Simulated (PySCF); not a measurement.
# C2H6FO2Si2 (SMILES O[SiH2]O/C([SiH2])=C/F) (doublet): what the fields show

```xyz
13

O    -1.8601   -1.3312    2.0297
Si   -1.3879   -1.1741    0.4928
O    -0.2136   -0.0408    0.5468
C     0.5984    0.4725   -0.4122
Si    1.7104    1.8020    0.2335
C     0.5225    0.0741   -1.6881
F     1.3532    0.6200   -2.6092
H    -1.8879   -0.5800    2.6167
H    -0.8752   -2.4868    0.1336
H    -2.4774   -0.6996   -0.3591
H     1.8184    1.8090    1.6798
H     2.8305    2.2099   -0.5868
H    -0.1359   -0.6747   -2.0954
```

Geometry: GFN2-xTB.

All numbers below come from PySCF 2.14.0, density-fitted response routines, UKS B3LYP, pcH-1 on C F H O Si, non-relativistic, mean-field spin-orbit, GIAO.

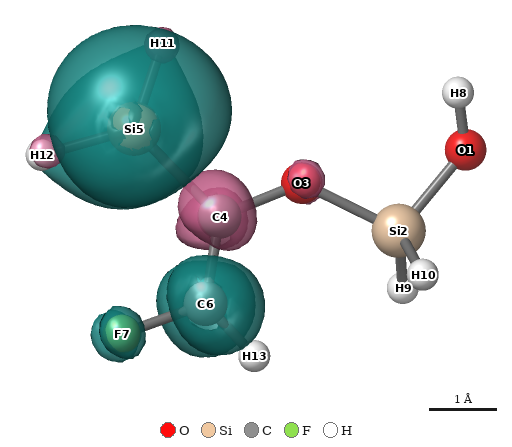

Figure 1. Isosurfaces of the spin density at +0.015 (teal) and −0.015 e/Å³ (pink), seen across its widest extent.

> Describe the spin distribution.

The unpaired spin (1 electron) lies mostly on Si5 (about 0.8) and C6 (about 0.2), in electrons by Hirshfeld's partition.

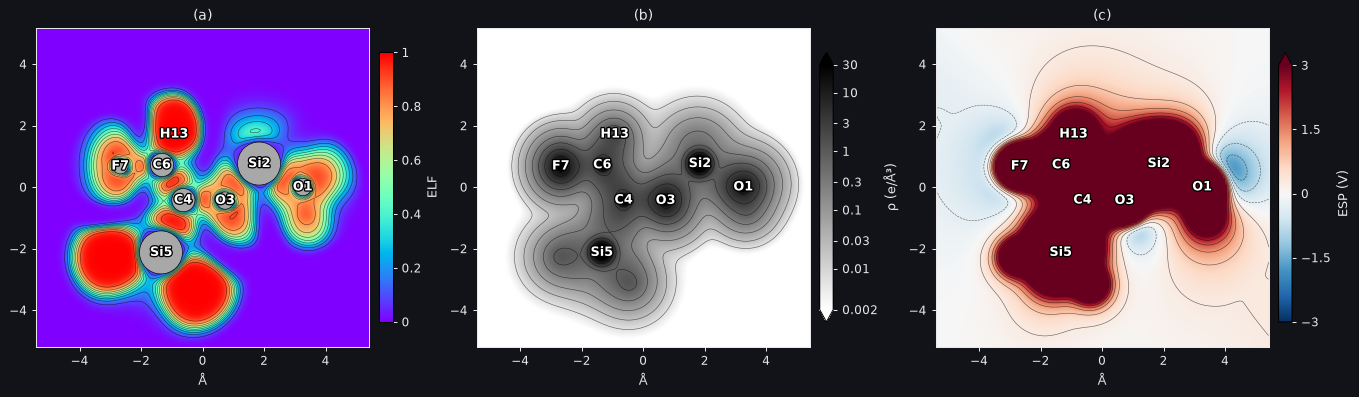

Figure 2. (a) ELF; (b) electron density; (c) molecular electrostatic potential on the plane of atoms C4, C6 and H13. Grey discs cover the atomic cores in the ELF map.

> What does the map show?

The plane passes through O, Si, C, F and H nuclei. C–C (1.34 Å): ρ at the midpoint is about 2.3 e/Å³; the ELF peaks at about 0.95 between the atoms (a short, multiple covalent bond). C–F (1.36 Å): the density is about 2.2 e/Å³ at the midpoint, with its minimum of 1.7 e/Å³ about 0.5 Å from C; the ELF peaks at about 0.85 between the atoms, as expected for a shared but strongly polarised pair. C–O (1.36 Å): ρ at the midpoint is about 2.2 e/Å³, with its minimum of 1.9 e/Å³ about 0.5 Å from C; the ELF peaks at about 0.90 between the atoms, as expected for a polar covalent bond. Si–O (1.62 Å): ρ at the midpoint is about 1.2 e/Å³; the ELF peaks at about 0.90 between the atoms, as expected for a polar covalent bond. C–Si (1.85 Å): the density is about 0.98 e/Å³ at the midpoint; the ELF peaks at about 0.95 between the atoms (a shared electron pair). The ELF also peaks beside O3, F7 and O1, away from the bonds: non-bonding electrons, paired or unpaired. In this plane, outside the dense part of the molecule, the potential is most negative (−1.7 V) near O1.

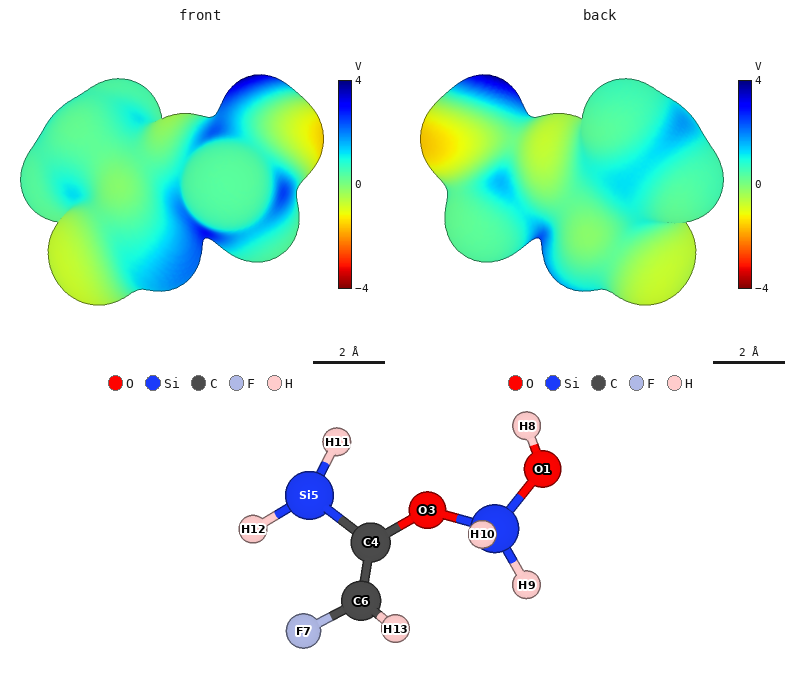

Figure 3. The electrostatic potential painted on the density surface at 0.004 e/bohr³, seen from the front and from behind; red is negative and blue positive. The bare structure is drawn below in the same view.

> Describe the electrostatic potential map.

The most negative region (about −1.5 V) lies over O1, the most positive (about +3.6 V) over H8. O1 is a likely acceptor of a hydrogen bond.

Time and hardware: the PySCF run behind this (13 atoms in its input) took 2.5 min of wall time on one thread of Intel Xeon at 2.5 GHz, with a peak memory of 0.94 GiB. The host was shared with other jobs.
